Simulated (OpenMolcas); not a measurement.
## CuF: single-point calculation (part 1 of 2)

CuF, SMILES [F][Cu], computed with CASPT2/ANO-S-VDZ (OpenMolcas 26.06).

Some settings of this run were made unusual or wrong on purpose. The geometry comes from this level: GFN2-xTB.

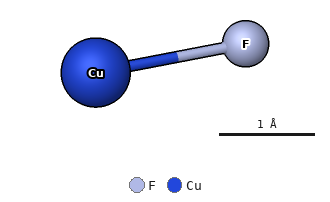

The input geometry (ball-and-stick view, seen at a tilt). Sticks mark near contacts. Bond lengths as drawn: Cu–F 1.72 Å.

The input:
```
>>> EXPORT MOLCAS_PRINT=2
&GATEWAY
XBAS
F.ANO-S-VDZ
Cu.ANO-S-VDZ
End of Basis
ZMAT
F1
Cu2 1 1.716336
End of ZMAT
&SEWARD
&RASSCF
FileOrb
$CurrDir/step2.RasOrb
Spin
1
Nactel
16 0 0
Inactive
11
Ras2
9
OrbListing
Nothing
OrbAppear
Compact
Multiplicity=1
&CASPT2
```

Launch command:
```bash
export MOLCAS_MEM=1860
pymolcas step17.inp > step17.log
```

The program's output:
```
--- Start Module: gateway ---

                                              &GATEWAY

                       available to each process: 1.9 GB of memory, 1 thread

++    Symmetry information:
      ---------------------

                    Character Table for C1

                             E
                    a        1  x, y, xy, Rz, z, xz, Ry, yz, Rx, I
--

++    Basis set information:
      ----------------------

      Basis set label: F.ANO-S...3S2P.

      Electronic valence basis set:
      ------------------
      Associated Effective Charge   9.000000 au
      Associated Actual Charge      9.000000 au
      Nuclear Model: Point charge

      Shell  nPrim  nBasis  Cartesian Spherical Contaminant
         s      10       3        X
         p       6       2        X

      Basis set label: CU.ANO-S...5S4P2D.

      Electronic valence basis set:
      ------------------
      Associated Effective Charge  29.000000 au
      Associated Actual Charge     29.000000 au
      Nuclear Model: Point charge

      Shell  nPrim  nBasis  Cartesian Spherical Contaminant
         s      17       5        X
         p      12       4        X
         d       9       2                 X
--

++    Molecular structure info:
      -------------------------

                    ************************************************
                    **** Cartesian Coordinates / bohr, angstrom ****
                    ************************************************

     Center  Label                x              y              z                     x              y              z
        1      F1               0.000000       0.000000       0.000000              0.000000       0.000000       0.000000
        2      CU2              0.000000       0.000000       3.243405              0.000000       0.000000       1.716336
--

            Nuclear Potential Energy             80.47098700 au

--- Stop Module: gateway /rc=_RC_ALL_IS_WELL_ ---

--- Start Module: seward ---

                                              &SEWARD

                       available to each process: 1.9 GB of memory, 1 thread

               SEWARD will generate:
                  Multipole Moment integrals up to order  2
                  Kinetic Energy integrals
                  Nuclear Attraction integrals (point charge)
                  One-Electron Hamiltonian integrals
                  Velocity integrals
                  Orbital angular momentum around (  0.0000   0.0000   2.4913 )
                  Velocity quadrupole around (  0.0000   0.0000   2.4913 )
                  Two-Electron Repulsion integrals

                   Integrals are discarded if absolute value <: 1.00E-14
                   Integral cutoff threshold is set to       <: 1.00E-16

            Nuclear Potential Energy             80.47098700 au

      Basis set specifications :
      Symmetry species         a
      Basis functions           36

--- Stop Module: seward /rc=_RC_ALL_IS_WELL_ ---

--- Start Module: rasscf ---

                                              &RASSCF

                       available to each process: 1.9 GB of memory, 1 thread

      Header of the ONEINT file:
      --------------------------

      OrdInt status: non-squared

      Cartesian coordinates in angstrom:
      -----------------------------------------------------
      No.  Label        X            Y            Z
      -----------------------------------------------------
       1   F1         0.00000000   0.00000000   0.00000000
       2   CU2        0.00000000   0.00000000   1.71633600
      -----------------------------------------------------
      Nuclear repulsion energy =   80.47098700

++    Wave function specifications:
      -----------------------------

      Number of closed shell electrons          22
      Number of electrons in active shells      16
      Max number of holes in RAS1 space          0
      Max nr of electrons in RAS3 space          0
      Number of inactive orbitals               11
      Number of active orbitals                  9
      Number of secondary orbitals              16
      Spin quantum number                      0.0
      State symmetry                             1
--

++    Orbital specifications:
      -----------------------

      Symmetry species                           1
                                                 a
      Frozen orbitals                            0
      Inactive orbitals                         11
      Active orbitals                            9
      RAS1 orbitals                              0
      RAS2 orbitals                              9
      RAS3 orbitals                              0
      Secondary orbitals                        16
      Deleted orbitals                           0
      Number of basis functions                 36
--

++    CI expansion specifications:
      ----------------------------

      Number of CSFs                            45
      Number of spin combinations               45
      Number of determinants                    81
      Number of root(s) required                 1
      Root chosen for geometry opt.              1
      CI root used                               1

      highest root included in the CI            1
      max. size of the explicit Hamiltonian     45
--

++    Optimization specifications:
      ----------------------------

      RASSCF algorithm: Conventional
      Maximum number of macro iterations       200
      Maximum number of SX iterations          100
      Threshold for RASSCF energy            1.000E-08
      Threshold for max MO rotation          1.000E-01
      Threshold for max BLB element          1.000E-04
      Level shift parameter                  5.000E-01
      Make Quasi-Newton update
--

      The MO-coefficients are taken from the file:
      step2.RasOrb
      Title: RASSCF average (pseudo-natural) orbitals

      Total molecular charge    0.00

      ************************************************************************************************************************
      *                                            Wave function control section                                             *
      ************************************************************************************************************************

                                         RASSCF iterations: Energy and convergence statistics
                                         ----------------------------------------------------

          iter iter root      energy       change     param      element    value   shift minimum  type update hh:mm:ss
 Nr of preliminary CI iterations:   1
      Total energies have been shifted. Add                -1000.00 au
        1   1    8    1  -738.44793584    0.00E+00  -6.23E-04   11  22 1 -1.23E-05   0.00   0.00    SX    NO    0:00:00
        2   1    8    1  -738.44793584   -1.13E-09  -5.70E-04   11  22 1 -8.01E-06   0.00   0.00    SX    NO    0:00:00
        3   1    8    1  -738.44793584   -6.63E-10   5.19E-04   11  22 1 -5.41E-06   0.00   0.00    SX    NO    0:00:00
        4   1    6    1  -738.44793584   -4.75E-10  -4.83E-04   13  32 1  4.27E-06   0.00   0.00    SX    NO    0:00:00
      Convergence after  4 iterations
        5   1    6    1  -738.44793584   -3.56E-10  -4.83E-04   11  28 1 -5.60E-06   0.00   0.00    SX    NO    0:00:00

      ************************************************************************************************************************
                                                      Wave function printout:
                       occupation of active orbitals, and spin coupling of open shells (u,d: Spin up or down)
      ************************************************************************************************************************

      Note: transformation to natural orbitals
      has been made, which may change the order of the CSFs.

      printout of CI-coefficients larger than  0.05 for root  1
      energy=   -1738.447936
      conf/sym  111111111     Coeff  Weight
             1  222222220  -0.99554 0.99111
            40  220222222   0.09282 0.00862

      Natural orbitals and occupation numbers for root  1
      sym 1:   1.999987   1.999987   1.982768   1.999994   1.999929   1.999830   1.999830   1.999887   0.017788

      ************************************************************************************************************************
      *                                                    Final results                                                     *
      ************************************************************************************************************************

++    Final optimization conditions:
      ------------------------------

      Average CI energy                           -1738.44793584
      RASSCF energy for state  1                  -1738.44793584
      Super-CI energy                                -0.00000000
      RASSCF energy change                           -0.00000000
      Max change in MO coefficients               4.629E-04
      Max non-diagonal density matrix element    -4.826E-04
      Maximum BLB matrix element                 -5.601E-06
      (orbital pair  11,  28 in symmetry   1)
      Norm of electronic gradient            1.576E-05
--

      Final state energy(ies):
      ------------------------

::    RASSCF root number  1 Total energy:  -1738.44793584
      Von Neumann Entropy (Root   1) =  0.07337

      Mulliken population analysis for root number:  1
      -----------------------------------------------

++    Molecular charges:
      ------------------

      Mulliken charges per centre
      ---------------------------

                F1      CU2
      Total    9.7604 28.2396

      N-E     -0.7604  0.7604

      Total electronic charge=   38.000000

      Total            charge=   -0.000000
--

      Expectation values of various properties for root number:  1
      -----------------------------------------------------------

++    Molecular properties:
      ---------------------

      Charge (e):
                      =   -0.0000
      Dipole Moment (debye):
      Origin of the operator (angstrom)=    0.0000    0.0000    1.3183
                   X= -7.3573E-05               Y= -1.0432E-04               Z=  6.5594E+00           Total=  6.5594E+00
      Quadrupole Moment (debye*angstrom):
      Origin of the operator (angstrom)=    0.0000    0.0000    1.3183
                  XX= -1.5944E+01              XY= -2.4255E-05              XZ= -6.1816E-06              YY= -1.5944E+01
                  YZ= -7.3015E-06              ZZ= -2.0713E+01
      In traceless form (debye*angstrom)
                  XX=  2.3843E+00              XY= -3.6383E-05              XZ= -9.2723E-06              YY=  2.3843E+00
                  YZ= -1.0952E-05              ZZ= -4.7686E+00
--

      LoProp population analysis for root number:  1
      -----------------------------------------------
```

Cost: the OpenMolcas run behind this (2 atoms in its input) needed 3 s of wall time on one thread of Arm Neoverse V2. The host was shared with other jobs.
